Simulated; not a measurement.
# C2H14AlNOSi2 (built from SMILES O.[CH3][Al]([CH3])[N]([SiH3])[SiH3]): a reaction path by the nudged elastic band

Program: an electronic-structure code, Gaussian basis. Level of theory: PBE0-D4/def2-SVP. These are calculated values, not measurements.

### 1 Starting geometry

The first end: 21 atoms, charge 0, spin multiplicity 1.

Atoms are counted from 1 here; the program's logs count them from 0.

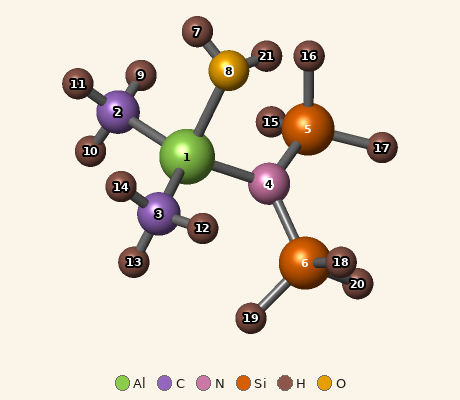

As it starts; aluminium green, carbon purple, nitrogen pink, silicon orange, hydrogen brown, oxygen amber; atoms are numbered from 1 in the order of the file.

Coordinates:

```xyz
21
C2H14AlNOSi2
Al    0.64599    0.48590   -0.00235
C     0.89928    1.44744    1.69400
C     2.12776    0.19922   -1.24630
N    -0.63000   -0.86108    0.03623
Si   -2.11930   -0.58785    0.82113
Si   -0.29389   -2.35062   -0.76183
H    -0.41230    2.72856   -0.69194
O    -0.54773    1.80969   -0.94816
H    -0.03976    1.66516    2.21546
H     1.50417    0.85247    2.38667
H     1.42855    2.39914    1.56714
H     1.80161   -0.21430   -2.20576
H     2.87162   -0.49101   -0.83570
H     2.65473    1.13550   -1.46043
H    -2.04948   -0.54157    2.30729
H    -2.64684    0.77438    0.41989
H    -3.16631   -1.56370    0.41872
H    -0.42177   -2.25116   -2.24469
H     1.09269   -2.80783   -0.47118
H    -1.23937   -3.40542   -0.29896
H    -1.45965    1.57701   -0.69933
```

The second end:

```mol
C2H14AlNOSi2
  3D, bonds by distance, orders not assigned

 21 19  0  0  0  0  0  0  0  0999 V2000
   -0.0029    0.6254   -0.9696 Al  0  0
    1.2095    1.5217    1.7639 C   0  0
    1.8076    0.4126   -1.6226 C   0  0
   -0.8776   -0.7932   -0.2737 N   0  0
   -2.4911   -0.6994    0.3336 Si  0  0
   -0.0602   -2.3158   -0.1533 Si  0  0
    0.6752    2.2286    1.1246 H   0  0
   -0.8059    2.1044   -1.1799 O   0  0
    1.1340    1.8664    2.7949 H   0  0
    0.7675    0.5246    1.7021 H   0  0
    2.2566    1.4772    1.4674 H   0  0
    1.8150   -0.0378   -2.6200 H   0  0
    2.4062   -0.2339   -0.9750 H   0  0
    2.3113    1.3795   -1.6962 H   0  0
   -2.5638   -1.0698    1.7744 H   0  0
   -2.9847    0.7001    0.1957 H   0  0
   -3.4220   -1.5925   -0.4086 H   0  0
    0.5254   -2.7234   -1.4588 H   0  0
    1.0485   -2.2714    0.8415 H   0  0
   -1.0343   -3.3551    0.2819 H   0  0
   -1.7143    2.2518   -0.9223 H   0  0
  1  3  8  0
  1  4  8  0
  1  8  8  0
  2  7  8  0
  2  9  8  0
  2 10  8  0
  2 11  8  0
  3 12  8  0
  3 13  8  0
  3 14  8  0
  4  5  8  0
  4  6  8  0
  5 15  8  0
  5 16  8  0
  5 17  8  0
  6 18  8  0
  6 19  8  0
  6 20  8  0
  8 21  8  0
M  END
```

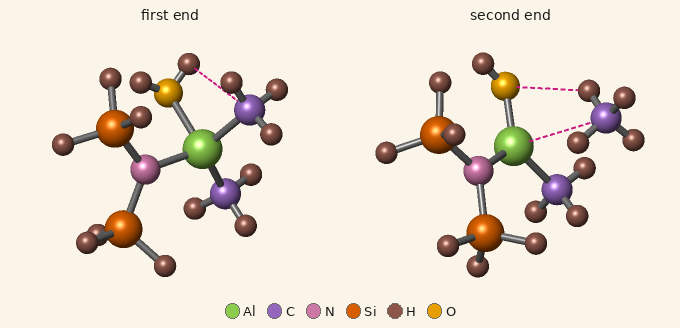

The two ends; dashed lines mark the contacts that form or break.

### 2 The band at PBE0-D4/def2-SVP

Contents of neb/in.yaml:

```yaml
crystal:
  periodic: [false, false, false]
  atoms:
    - {symbol: Al, position_ang: [0.645993, 0.485904, -0.002354]}
    - {symbol: C, position_ang: [0.899283, 1.447435, 1.694000]}
    - {symbol: C, position_ang: [2.127756, 0.199219, -1.246302]}
    - {symbol: N, position_ang: [-0.630001, -0.861080, 0.036228]}
    - {symbol: Si, position_ang: [-2.119304, -0.587851, 0.821130]}
    - {symbol: Si, position_ang: [-0.293890, -2.350623, -0.761833]}
    - {symbol: H, position_ang: [-0.412305, 2.728558, -0.691938]}
    - {symbol: O, position_ang: [-0.547735, 1.809688, -0.948163]}
    - {symbol: H, position_ang: [-0.039758, 1.665157, 2.215460]}
    - {symbol: H, position_ang: [1.504170, 0.852474, 2.386673]}
    - {symbol: H, position_ang: [1.428551, 2.399139, 1.567143]}
    - {symbol: H, position_ang: [1.801609, -0.214303, -2.205759]}
    - {symbol: H, position_ang: [2.871622, -0.491007, -0.835699]}
    - {symbol: H, position_ang: [2.654734, 1.135497, -1.460431]}
    - {symbol: H, position_ang: [-2.049476, -0.541572, 2.307295]}
    - {symbol: H, position_ang: [-2.646840, 0.774379, 0.419890]}
    - {symbol: H, position_ang: [-3.166314, -1.563701, 0.418720]}
    - {symbol: H, position_ang: [-0.421767, -2.251165, -2.244689]}
    - {symbol: H, position_ang: [1.092686, -2.807835, -0.471181]}
    - {symbol: H, position_ang: [-1.239370, -3.405420, -0.298960]}
    - {symbol: H, position_ang: [-1.459645, 1.577008, -0.699330]}
basis:
  gaussian: {orbitals: def2-SVP}
hamiltonian: {xc: pbe0, dispersion: d4}
neb:
  images: 5
  climbing: true
  max_iterations: 40
  initial_path: idpp
  final_atoms:
    - {symbol: Al, position_ang: [-0.002901, 0.625421, -0.969617]}
    - {symbol: C, position_ang: [1.209539, 1.521652, 1.763856]}
    - {symbol: C, position_ang: [1.807580, 0.412577, -1.622609]}
    - {symbol: N, position_ang: [-0.877583, -0.793164, -0.273740]}
    - {symbol: Si, position_ang: [-2.491084, -0.699391, 0.333608]}
    - {symbol: Si, position_ang: [-0.060247, -2.315810, -0.153340]}
    - {symbol: H, position_ang: [0.675201, 2.228583, 1.124613]}
    - {symbol: O, position_ang: [-0.805863, 2.104423, -1.179898]}
    - {symbol: H, position_ang: [1.133968, 1.866351, 2.794938]}
    - {symbol: H, position_ang: [0.767490, 0.524588, 1.702052]}
    - {symbol: H, position_ang: [2.256613, 1.477226, 1.467444]}
    - {symbol: H, position_ang: [1.815020, -0.037765, -2.620024]}
    - {symbol: H, position_ang: [2.406184, -0.233914, -0.974952]}
    - {symbol: H, position_ang: [2.311290, 1.379462, -1.696190]}
    - {symbol: H, position_ang: [-2.563820, -1.069764, 1.774442]}
    - {symbol: H, position_ang: [-2.984677, 0.700113, 0.195671]}
    - {symbol: H, position_ang: [-3.422025, -1.592495, -0.408605]}
    - {symbol: H, position_ang: [0.525381, -2.723435, -1.458842]}
    - {symbol: H, position_ang: [1.048491, -2.271413, 0.841485]}
    - {symbol: H, position_ang: [-1.034272, -3.355143, 0.281921]}
    - {symbol: H, position_ang: [-1.714286, 2.251801, -0.922311]}
```

Started as:

```
dft run in.yaml --threads 4 --pin off --events-out ev --progress --plain --max-ram 46080MiB --backend cuda --devices 0, --max-vram 37GiB
```

**Question.** How long does this run take on 1 × a share of an NVIDIA H100 with 4 threads of AMD EPYC 7R13, shared host?

About 3.1 min.
